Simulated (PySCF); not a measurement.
**GaH₄S (charge −1): geometry relaxation (part 1 of 2)**

System: GaH₄S, charge −1.
Method: PBE0-D3(BJ)/def2-TZVPD geometry optimisation, gas phase (PySCF 2.14.0).

The run did not end well.

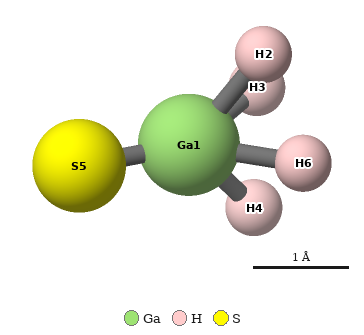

Figure 1. The structure as given in the input (ball-and-stick view, seen at a tilt; atoms are numbered from 1 in the order of the input). Sticks mark near contacts. Bond lengths as drawn: Ga–H 1.23 to 1.28 Å and Ga–S 1.24 Å.

**Input file**
```
{"job": {"xc": "PBE0", "basis": "def2-TZVPD", "d3": "d3bj", "grid": 3, "kind": "geom", "shake": 0.01}, "charge": -1, "multiplicity": 1, "parts": [{"atoms": "0-3", "charge": 0, "multiplicity": 1}, {"atoms": "4-5", "charge": -1, "multiplicity": 1}]}
Ga    -0.144379    -0.927248    -0.064815
H     -0.802833     0.124844     0.266288
H     -1.298868    -0.718888    -0.493751
H     -0.379167    -1.056312    -1.293552
S      0.566488    -1.637609     0.657545
H     -0.200418     0.056071    -0.805589
```

The first line tells a small driver script what to run in PySCF; the rest is the geometry in Å.

Run on 1 CPU thread, shared host.

Launched with:
```bash
OMP_NUM_THREADS=1 python <driver script> task.json out
```

**Log**
```
step   0  E = -2323.54584801  max force = 1.545697
step   1  E = -2323.72576251  max force = 1.346103
step   2  E = -2323.95826831  max force = 1.253801
step   3  E = -2324.21358215  max force = 1.071942
step   4  E = -2324.36151122  max force = 0.893508
step   5  E = -2324.84305049  max force = 0.360424
step   6  E = -2324.73985836  max force = 0.626973
step   7  E = -2324.87111380  max force = 0.324871
step   8  E = -2324.91579321  max force = 0.276025
step   9  E = -2324.98954366  max force = 0.181923
step  10  E = -2325.02500874  max force = 0.135385
step  11  E = -2325.05459292  max force = 0.066516
step  12  E = -2325.07289400  max force = 0.050540
step  13  E = -2325.06507131  max force = 0.116935
step  14  E = -2325.07933209  max force = 0.034912
step  15  E = -2325.08392865  max force = 0.033059
step  16  E = -2325.08805324  max force = 0.037939
step  17  E = -2325.09376652  max force = 0.034756
step  18  E = -2325.08991910  max force = 0.039385
step  19  E = -2325.09650375  max force = 0.029083
step  20  E = -2325.09154815  max force = 0.069407
step  21  E = -2325.09710188  max force = 0.028405
step  22  E = -2325.09862638  max force = 0.025427
step  23  E = -2325.10028579  max force = 0.022211
step  24  E = -2325.10156899  max force = 0.016042
step  25  E = -2325.10014563  max force = 0.051771
step  26  E = -2325.10297428  max force = 0.019288
step  27  E = -2325.10397645  max force = 0.012318
step  28  E = -2325.10465190  max force = 0.011708
step  29  E = -2325.10582625  max force = 0.011311
step  30  E = -2325.10531472  max force = 0.023010
step  31  E = -2325.10639552  max force = 0.010190
step  32  E = -2325.10713079  max force = 0.007017
step  33  E = -2325.10810368  max force = 0.004129
step  34  E = -2325.10863757  max force = 0.010549
step  35  E = -2325.10816601  max force = 0.020390
step  36  E = -2325.10919012  max force = 0.008049
step  37  E = -2325.10914555  max force = 0.007913
step  38  E = -2325.10935751  max force = 0.006785
step  39  E = -2325.10960324  max force = 0.004774
step  40  E = -2325.10969914  max force = 0.005480
step  41  E = -2325.10966980  max force = 0.008202
step  42  E = -2325.10985025  max force = 0.006123
step  43  E = -2325.10991294  max force = 0.004438
step  44  E = -2325.11000022  max force = 0.003758
step  45  E = -2325.11005651  max force = 0.006127
optimisation not converged
```

**Trajectory as extended XYZ (Å, eV, eV/Å), 46 frames, from step=0 to step=45**
```
6
Properties=species:S:1:pos:R:3:forces:R:3 step=0 energy=-63226.90301
Ga   -0.1444   -0.9273   -0.0648  -59.8237  59.2857 -59.6999
H    -0.8028    0.1248    0.2663   -5.1303   7.8198   1.2064
H    -1.2989   -0.7189   -0.4938  -12.5766   0.0019  -2.9919
H    -0.3792   -1.0563   -1.2935   -2.6469  -0.0497 -10.3087
S     0.5665   -1.6376    0.6575   78.2275 -78.1672  79.4830
H    -0.2004    0.0561   -0.8056    1.9500  11.1095  -7.6888
6
Properties=species:S:1:pos:R:3:forces:R:3 step=1 energy=-63231.79873
Ga   -1.0244   -0.1905   -0.7654  -50.4378  49.8743 -50.1515
H    -1.6850    0.8653   -0.4372   -4.9762   7.6085   1.1924
H    -2.1846    0.0147   -1.1923  -12.2009  -0.0789  -2.8277
H    -1.2624   -0.3166   -1.9978   -2.5626  -0.0629 -10.0197
S    -0.2922   -0.9220   -0.0219   68.1719 -68.0981  69.2194
H    -1.0744    0.7972   -1.5079    2.0056  10.7570  -7.4129
6
Properties=species:S:1:pos:R:3:forces:R:3 step=2 energy=-63238.12553
Ga   -1.0053   -0.2148   -0.7351  -53.5051  53.0027 -53.2170
H    -1.7140    0.9497   -0.4860   -3.1183   4.8717   0.1670
H    -2.3230   -0.1664   -1.1399   -6.1314   0.0588  -1.7011
H    -1.3273   -0.2682   -2.0644   -1.8255   0.5719  -5.9768
S    -0.2641   -0.9576    0.0137   63.8690 -63.9358  64.4730
H    -0.8894    0.9056   -1.5108    0.7113   5.4307  -3.7452
6
Properties=species:S:1:pos:R:3:forces:R:3 step=3 energy=-63245.07298
Ga   -0.9688   -0.3269   -0.6435  -51.5918  46.7635 -48.5357
H    -1.6808    1.0256   -0.7155   -0.7628   3.2955   0.6183
H    -2.4438   -0.2611   -1.0463   -2.4986  -0.1055  -0.5392
H    -1.3122   -0.0099   -2.0923    0.2374   0.2309  -3.5193
S    -0.1872   -1.0788    0.1242   55.1215 -52.4640  53.7324
H    -0.9303    0.8993   -1.5491   -0.5057   2.2797  -1.7565
6
Properties=species:S:1:pos:R:3:forces:R:3 step=4 energy=-63249.09833
Ga   -1.0582   -0.3841   -0.6067  -45.1307  36.0135 -40.0876
H    -1.3674    1.1492   -0.9666   -5.1996   7.0672  10.4964
H    -2.6192   -0.5491   -0.9567   -0.8207   0.4731   0.0599
H    -1.1687    0.2160   -2.0909    0.9364  -2.6208  -4.7721
S    -0.2196   -1.1533    0.1801   45.9460 -40.7782  42.5971
H    -1.0900    0.9695   -1.4818    4.2686  -0.1548  -8.2937
6
Properties=species:S:1:pos:R:3:forces:R:3 step=5 energy=-63262.20168
Ga   -1.0239   -0.3156   -0.6466  -18.5338  15.9056 -13.8475
H    -1.7385    1.2022   -0.5607    0.7127   0.9639   0.3926
H    -2.7033   -0.4089   -0.8764    0.3184  -0.3725  -0.6684
H    -1.1368    0.1250   -2.2728    0.7408   1.1219  -1.0910
S    -0.0941   -1.2531    0.2732   17.5924 -17.0053  16.3668
H    -0.8265    0.8986   -1.8393   -0.8306  -0.6136  -1.1526
6
Properties=species:S:1:pos:R:3:forces:R:3 step=6 energy=-63259.39368
Ga   -1.0430   -0.3134   -0.6381  -16.0269  13.2706  -9.0579
H    -1.7392    1.2159   -0.5188    0.9961   0.7747   0.6640
H    -2.7298   -0.4002   -0.8395    0.2940  -0.9222  -0.8622
H    -1.0343    0.3380   -2.2038  -12.2226 -31.5113 -18.2134
S    -0.0862   -1.2952    0.2943   14.2826 -13.8520  12.4547
H    -0.8907    0.7030   -2.0166   12.6769  32.2403  15.0147
6
Properties=species:S:1:pos:R:3:forces:R:3 step=7 energy=-63262.96532
Ga   -1.0354   -0.3139   -0.6416  -16.7055  13.9206 -10.4881
H    -1.7429    1.2085   -0.5361    0.8698   0.8745   0.6278
H    -2.7187   -0.4008   -0.8542    0.3122  -0.7403  -0.8017
H    -1.0816    0.2382   -2.2406   -1.2832  -3.7771  -4.0690
S    -0.0856   -1.2791    0.2890   15.2436 -14.7142  13.6318
H    -0.8588    0.7954   -1.9389    1.5631   4.4366   1.0992
6
Properties=species:S:1:pos:R:3:forces:R:3 step=8 energy=-63264.18111
Ga   -1.0359   -0.3022   -0.6379  -14.1938  11.5983  -9.0745
H    -1.7091    1.2365   -0.5287    0.7151   0.7306   0.4546
H    -2.7031   -0.4390   -0.9348    0.4247  -0.4103  -0.5617
H    -1.1506    0.1578   -2.2653    0.6202   0.8865  -1.2903
S    -0.0645   -1.2902    0.3108   12.9466 -12.4580  11.6066
H    -0.8599    0.8853   -1.8666   -0.5128  -0.3471  -1.1347
6
Properties=species:S:1:pos:R:3:forces:R:3 step=9 energy=-63266.18796
Ga   -1.0515   -0.2768   -0.6246   -9.3548   6.8190  -3.8301
H    -1.6779    1.2802   -0.4614    0.7334   0.3739   0.4581
H    -2.6913   -0.4629   -1.0263    0.5004  -0.4930  -0.3897
H    -1.1695    0.2037   -2.2555   -0.0230  -0.4895  -2.0670
S    -0.0184   -1.3447    0.3671    7.7661  -7.3785   6.4399
H    -0.9145    0.8487   -1.9218    0.3778   1.1681  -0.6112
6
Properties=species:S:1:pos:R:3:forces:R:3 step=10 energy=-63267.15302
Ga   -1.0763   -0.2455   -0.5942   -6.9618   4.6397  -1.7603
H    -1.6026    1.3435   -0.3729    0.5211  -0.0558   0.3237
H    -2.6397   -0.5487   -1.1843    0.4596  -0.3003  -0.0326
H    -1.2464    0.2166   -2.2445   -0.0772  -0.3776  -1.8949
S     0.0049   -1.3706    0.4061    5.4557  -5.1081   4.1696
H    -0.9630    0.8529   -1.9327    0.6026   1.2022  -0.8055
6
Properties=species:S:1:pos:R:3:forces:R:3 step=11 energy=-63267.95805
Ga   -1.1317   -0.2432   -0.6625   -3.4204   1.0682   1.2362
H    -1.6770    1.3329   -0.4057    0.7495   0.0537   0.0834
H    -2.7725   -0.5454   -0.9632    0.7561  -0.2322  -0.4872
H    -1.1504    0.2042   -2.3894    0.8132   1.3525  -0.3499
S     0.0513   -1.4209    0.4827    1.7105  -1.2132   0.7864
H    -0.8427    0.9206   -1.9843   -0.6090  -1.0289  -1.2688
6
Properties=species:S:1:pos:R:3:forces:R:3 step=12 energy=-63268.45604
Ga   -1.1647   -0.2012   -0.5949   -2.5989   0.5297   1.5497
H    -1.5540    1.4054   -0.2749    0.3651  -0.3732  -0.0166
H    -2.6718   -0.6631   -1.2029    0.6036   0.0385   0.0034
H    -1.2573    0.2478   -2.3440    0.3631   0.4937  -0.8824
S     0.0580   -1.4335    0.5093    1.1730  -0.7609   0.3476
H    -0.9332    0.8928   -2.0151    0.0940   0.0722  -1.0017
6
Properties=species:S:1:pos:R:3:forces:R:3 step=13 energy=-63268.24318
Ga   -1.1946   -0.1710   -0.5365   -1.9190   0.0588   1.7150
H    -1.5140    1.4256   -0.1532    0.2308  -0.4807  -0.1852
H    -2.5874   -0.6535   -1.3444    0.3245  -0.0925   0.3979
H    -1.2863    0.2842   -2.3216   -2.5568  -5.1635  -3.3515
S     0.0790   -1.4454    0.5232    0.6687  -0.3351  -0.0128
H    -1.0198    0.8082   -2.0901    3.2518   6.0130   1.4367
6
Properties=species:S:1:pos:R:3:forces:R:3 step=14 energy=-63268.63123
Ga   -1.1960   -0.1752   -0.5500   -1.7953   0.0997   1.5531
H    -1.5243    1.4230   -0.1817    0.1942  -0.4584  -0.1566
H    -2.6021   -0.6738   -1.3230    0.3636   0.0015   0.2706
H    -1.3118    0.2277   -2.3477    0.4843   0.8235  -0.5350
S     0.0801   -1.4391    0.5228    0.6529  -0.3256  -0.0049
H    -0.9690    0.8855   -2.0430    0.1003  -0.1408  -1.1272
6
Properties=species:S:1:pos:R:3:forces:R:3 step=15 energy=-63268.75631
Ga   -1.2279   -0.1759   -0.5528   -1.5780  -0.0738   1.6999
H    -1.5308    1.4265   -0.1949    0.1964  -0.4300  -0.1409
H    -2.6545   -0.7158   -1.2483    0.4858   0.1566   0.0974
H    -1.2776    0.2667   -2.3767    0.3127   0.3737  -0.6652
S     0.0771   -1.4371    0.5243    0.4517  -0.1211  -0.1740
H    -0.9094    0.8838   -2.0741    0.1313   0.0946  -0.8173
6
Properties=species:S:1:pos:R:3:forces:R:3 step=16 energy=-63268.86855
Ga   -1.2836   -0.1683   -0.5393   -0.8868  -0.4653   1.9509
H    -1.5796    1.4044   -0.1862    0.1988  -0.1654  -0.0899
H    -2.6952   -0.7142   -1.1769    0.3224   0.0630  -0.1289
H    -1.2520    0.3262   -2.4062   -0.9014  -1.1293  -1.3223
S     0.1023   -1.4230    0.5196    0.0022   0.2432  -0.4810
H    -0.8150    0.8231   -2.1334    1.2649   1.4539   0.0712
6
Properties=species:S:1:pos:R:3:forces:R:3 step=17 energy=-63269.02401
Ga   -1.3504   -0.1424   -0.5057   -0.4627  -0.7391   1.7872
H    -1.5432    1.4518   -0.1749    0.1424  -0.2323  -0.1922
H    -2.7797   -0.7479   -1.0475    0.3643   0.2584  -0.1870
H    -1.0776    0.2656   -2.4878   -0.2466  -0.9281  -0.9415
S     0.0725   -1.4626    0.4772   -0.2698   0.5389  -0.5801
H    -0.8446    0.8838   -2.1838    0.4723   1.1021   0.1136
6
Properties=species:S:1:pos:R:3:forces:R:3 step=18 energy=-63268.91932
Ga   -1.3897   -0.1002   -0.4728    0.3119  -1.2306   1.5360
H    -1.5532    1.4480   -0.0971   -0.0457   0.0944  -0.1809
H    -2.6877   -0.7723   -1.1545   -0.0313   0.2442  -0.1427
H    -1.1940    0.2081   -2.5108    1.2533   2.0252   0.7325
S     0.0879   -1.4266    0.4647   -0.4748   0.6634  -0.5473
H    -0.7864    0.8911   -2.1519   -1.0135  -1.7967  -1.3976
6
Properties=species:S:1:pos:R:3:forces:R:3 step=19 energy=-63269.09850
Ga   -1.3822   -0.0980   -0.4544    0.2458  -1.2040   1.4955
H    -1.5537    1.4432   -0.0593   -0.0355   0.0961  -0.1882
H    -2.6587   -0.7441   -1.1970   -0.0674   0.1794  -0.0630
H    -1.1989    0.2355   -2.4922    0.3325   0.4711  -0.1151
S     0.0932   -1.4275    0.4681   -0.4511   0.6314  -0.5190
H    -0.8228    0.8391   -2.1878   -0.0244  -0.1739  -0.6101
6
Properties=species:S:1:pos:R:3:forces:R:3 step=20 energy=-63268.96365
Ga   -1.4095   -0.1084   -0.4253   -0.1038  -0.8110   1.2092
H    -1.5641    1.4682   -0.0769   -0.0269  -0.1645  -0.1785
H    -2.7092   -0.7750   -1.1522    0.1191   0.3170   0.0061
H    -1.1510    0.3040   -2.4774   -2.6061  -3.3371  -2.2622
S     0.0903   -1.4139    0.4222   -0.2419   0.4266  -0.3113
H    -0.7796    0.7732   -2.2129    2.8595   3.5690   1.5367
6
Properties=species:S:1:pos:R:3:forces:R:3 step=21 energy=-63269.11477
Ga   -1.3929   -0.1060   -0.4378    0.0372  -0.9682   1.3224
H    -1.5639    1.4525   -0.0767   -0.0189  -0.0083  -0.1575
H    -2.6803   -0.7553   -1.1746    0.0046   0.2214  -0.0390
H    -1.1802    0.2732   -2.4798   -0.8198  -1.1982  -1.0170
S     0.0933   -1.4198    0.4430   -0.3062   0.4927  -0.3829
H    -0.7991    0.8035   -2.1966    1.1031   1.4606   0.2739
6
Properties=species:S:1:pos:R:3:forces:R:3 step=22 energy=-63269.15626
Ga   -1.3943   -0.1144   -0.4456   -0.0137  -0.8935   1.3075
H    -1.5662    1.4513   -0.1124    0.0020  -0.0033  -0.1261
H    -2.7096   -0.7610   -1.1341    0.0377   0.2229  -0.0985
H    -1.1609    0.2597   -2.4891    0.0619   0.0122  -0.3660
S     0.0905   -1.4223    0.4374   -0.2656   0.4602  -0.3678
H    -0.7827    0.8349   -2.1787    0.1777   0.2014  -0.3490
6
Properties=species:S:1:pos:R:3:forces:R:3 step=23 energy=-63269.20141
Ga   -1.4083   -0.1287   -0.4334   -0.2211  -0.6000   1.1421
H    -1.5852    1.4475   -0.1151    0.0574  -0.0510  -0.1210
H    -2.7686   -0.7254   -1.0911    0.1351   0.1592  -0.0992
H    -1.0986    0.2434   -2.5011   -0.1634  -0.3662  -0.5451
S     0.0991   -1.4123    0.4061   -0.1637   0.3053  -0.2760
H    -0.7615    0.8236   -2.1879    0.3555   0.5527  -0.1008
6
Properties=species:S:1:pos:R:3:forces:R:3 step=24 energy=-63269.23633
Ga   -1.4088   -0.1293   -0.3999   -0.3001  -0.3987   0.8249
H    -1.6219    1.4275   -0.0502    0.1014   0.0779  -0.0945
H    -2.7515   -0.6360   -1.1444    0.0345  -0.0472  -0.0351
H    -1.0988    0.1766   -2.5109    0.3211   0.5770   0.0117
S     0.1238   -1.3916    0.3784   -0.0466   0.1158  -0.1376
H    -0.7659    0.8011   -2.1955   -0.1104  -0.3248  -0.5695
```

Timing: the PBE0-D3(BJ)/def2-TZVPD geometry optimisation behind this (6 atoms in its input) lasted 4.9 min of wall time on one thread of Arm Neoverse V2, with a peak memory of 0.59 GiB. The machine was shared with other jobs.
